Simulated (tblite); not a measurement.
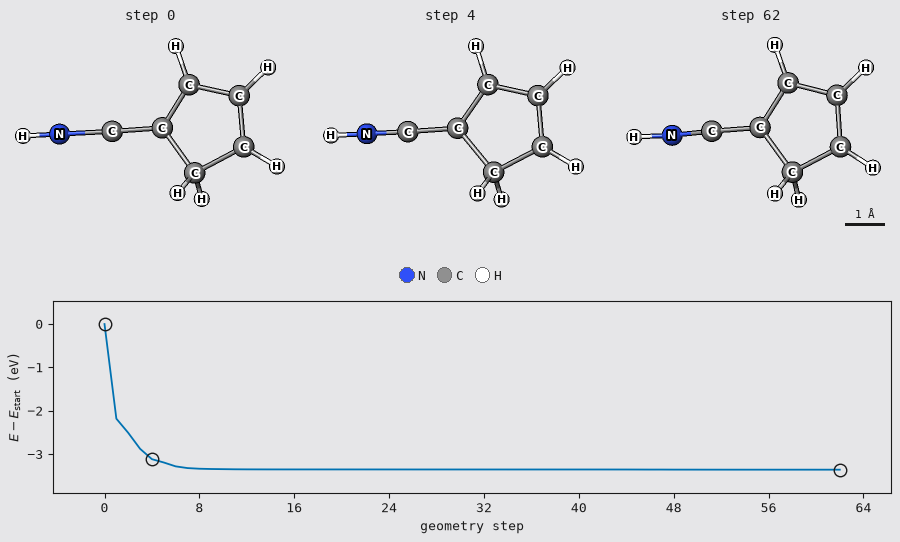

Frames of a relaxation of C6H6N (charge +1), marked on the history of the run. A ball-and-stick model, seen at a tilt.

All numbers below come from GFN2-xTB geometry optimisation, gas phase in tblite 0.8.0. 

Q: What happens along the run?

A: The energy falls by 3.355 eV in 62 geometry steps. The atom that moves furthest after the best rigid fit is an H atom (0.37 Å). Largest moves by element: H 0.37 Å, N 0.33 Å, C 0.09 Å. Among the contacts that change: C–N 1.473 → 1.164 Å, C–C 1.399 → 1.348 Å, C–C 1.335 → 1.386 Å, C–C 1.511 → 1.478 Å. Among the angles between lasting bonds that change: C–N–H 179.2° → 159.5°, N–C–C 178.8° → 173.4°, H–C–H 110.7° → 106.3°. From step 0 to 4: an H atom moves most (0.23 Å), energy −3.113 eV. From step 4 to 62: an H atom moves most (0.17 Å), energy −0.242 eV.

| step | E − E(0), eV |
| --- | --- |
| 0 | 0.0000 |
| 1 | -2.1803 |
| 2 | -2.5064 |
| 3 | -2.8744 |
| 4 | -3.1133 |
| 5 | -3.1900 |
| 6 | -3.2791 |
| 7 | -3.3185 |
| 8 | -3.3334 |
| 9 | -3.3399 |
| 10 | -3.3434 |
| 13 | -3.3489 |
| 15 | -3.3496 |
| 18 | -3.3498 |
| 21 | -3.3499 |
| 24 | -3.3502 |
| 26 | -3.3505 |
| 29 | -3.3508 |
| 32 | -3.3509 |
| 35 | -3.3510 |
| 37 | -3.3510 |
| 40 | -3.3511 |
| 43 | -3.3514 |
| 46 | -3.3531 |
| 48 | -3.3540 |
| 51 | -3.3547 |
| 54 | -3.3551 |
| 57 | -3.3551 |
| 59 | -3.3552 |
| 62 | -3.3553 |

The GFN2-xTB geometry optimisation behind this (13 atoms in its input) took 0.29 s of wall time on one thread of Arm Neoverse V1, with a peak memory of 0.18 GiB. The host was shared, so the time is rough.
